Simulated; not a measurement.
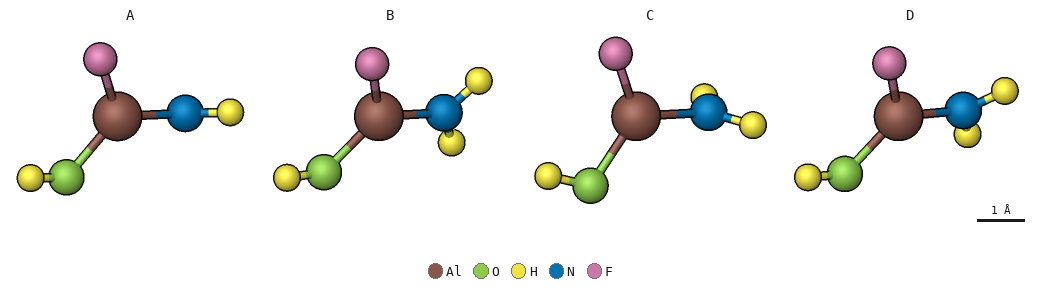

4 geometries from one relaxation of AlNH3OF, in shuffled order. Style: ball-and-stick. Shown at a tilt.

The run prepares the start of a later molecular dynamics calculation, from a guessed geometry.

Theory: RKS B3LYP-D4/def2-SVP. Set-up: no spin polarisation; force threshold 0.02 eV/Å; at most 40 steps.

**Order the frames from highest to lowest energy.**

C, A, D, B. They are steps 0, 3, 6, 12, at +19.8 kcal/mol, +5.89 kcal/mol, +1.06 kcal/mol relative to the last. Over 11 accepted moves (12 points after the start) the energy falls by 19.8 kcal/mol. Largest force component: 2.1 eV/Å at the start, 0.00089 eV/Å at the end. The line search rejected the trial step at point 10 of the run, counted from 0. The largest moves after the best rigid fit, 1.03 Å, are those of H atoms. By element the largest moves are H 1.03 Å, F 0.51 Å, O 0.42 Å, N 0.12 Å, Al 0.06 Å. Near-neighbour distances that change, for instance: Al–N 1.920 → 1.757 Å, Al–O 1.780 → 1.695 Å, H–O 1.010 → 0.960 Å, H–N 1.060 → 1.014 Å. Among the angles between lasting bonds that change: Al–O–H 109.5° → 125.9°, H–N–H 120.0° → 110.6°, Al–N–H 120.0° → 125.0°. Among other motions, groups turn about Al–N by about 90°. Cost: 37 s on 1 thread of Arm Neoverse V1, with other jobs on the host, peak memory 0.16 GiB.
